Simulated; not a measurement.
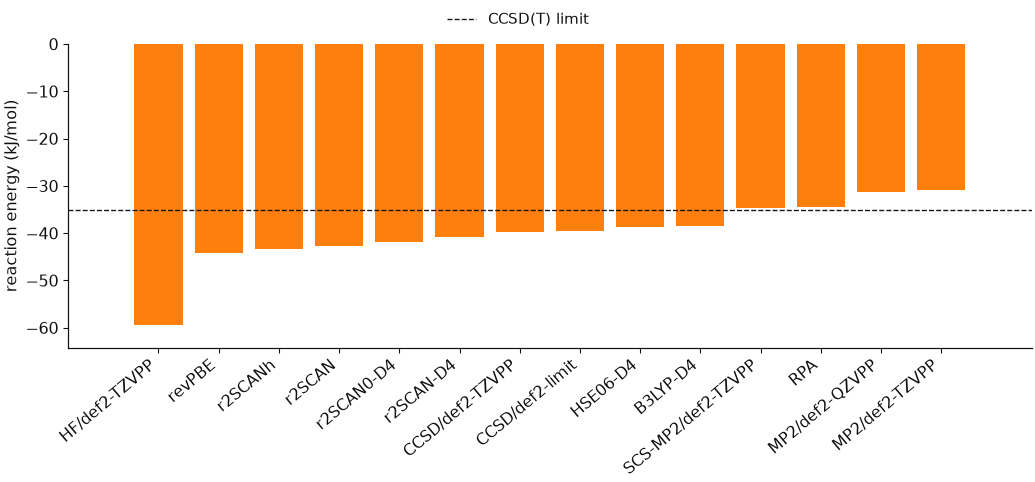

Electronic reaction energy of CH₃Cl₃SeTi (C[Se][Ti]([Cl])([Cl])[Cl]) + HBr (Br) → TiBrCl₃ ([Cl][Ti]([Cl])([Cl])[Br]) + CH₄Se (C[SeH]) (SMILES in brackets) at several levels (functionals in def2-TZVPP unless a basis is named), isolated molecules at PBE0-D4 triple-zeta geometries, minima by their frequencies, no zero-point or thermal terms. The line is frozen-core CCSD(T) at the basis limit (MP2 extrapolated from triple and quadruple zeta, plus CCSD(T) less MP2 in a smaller set). RPA holds a correlation term that converges slowly with the basis, so part of the distance to the limit is basis error. No dispersion term is added to revPBE, r2SCANh and r2SCAN. The distance of CCSD/def2-TZVPP, SCS-MP2/def2-TZVPP, MP2/def2-QZVPP and MP2/def2-TZVPP to the limit includes basis error.

Question: Which level comes closest to the line (CCSD(T) limit), and which misses most?

Answer: Closest SCS-MP2/def2-TZVPP (−34.6 kJ/mol), against −35.1 kJ/mol; farthest HF/def2-TZVPP (−59.5 kJ/mol).

Question: What range do the values span, the line included?

Answer: From −59.5 kJ/mol (HF/def2-TZVPP) to −31.0 kJ/mol (MP2/def2-TZVPP).

Note: no scalar relativity up to krypton; outer-core shells are correlated without core-valence functions, which makes the correlated values less sure.
